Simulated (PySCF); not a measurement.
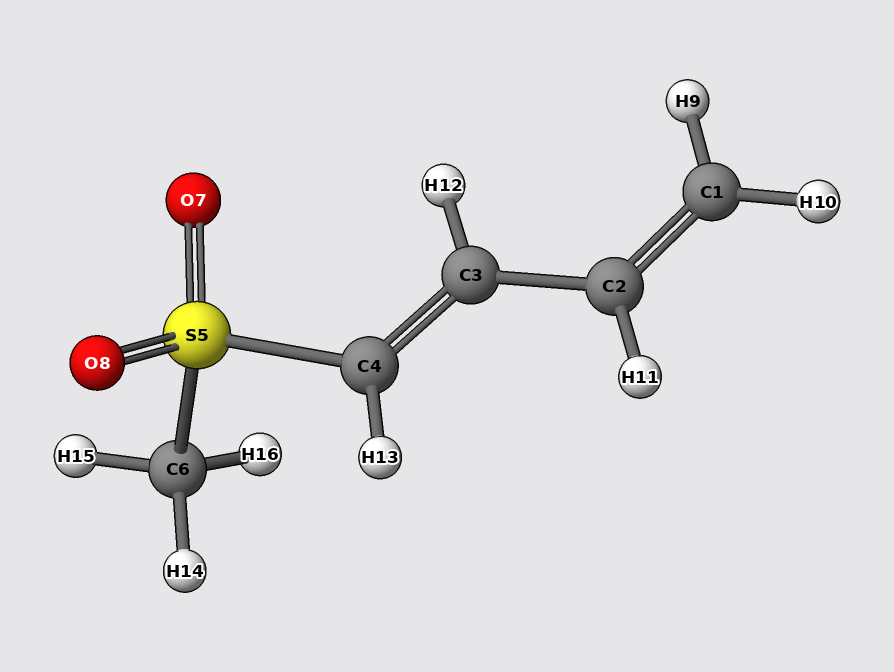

The questions are on IAO charges. The computed structure is the end point of a GFN2-xTB optimisation. No frequency run is at hand to confirm it as a minimum. Method: PBE0/pcSseg-1, gas phase (PySCF 2.14.0).

Which atom carries the highest charge (most positive or least negative)?

S5 (2.01 e).

And the lowest?

O7 (−0.90 e).

Give the IAO charges atom by atom.

```tsv
atom	value (e)
C1	−0.28
C2	−0.14
C3	−0.10
C4	−0.41
S5	2.01
C6	−0.63
O7	−0.90
O8	−0.89
H9	0.16
H10	0.16
H11	0.15
H12	0.17
H13	0.17
H14	0.17
H15	0.18
H16	0.17
```

Cost: the PBE0/pcSseg-1 NMR shielding run behind this (16 atoms in its input) needed 27 s (wall time) on one thread (processor not recorded).
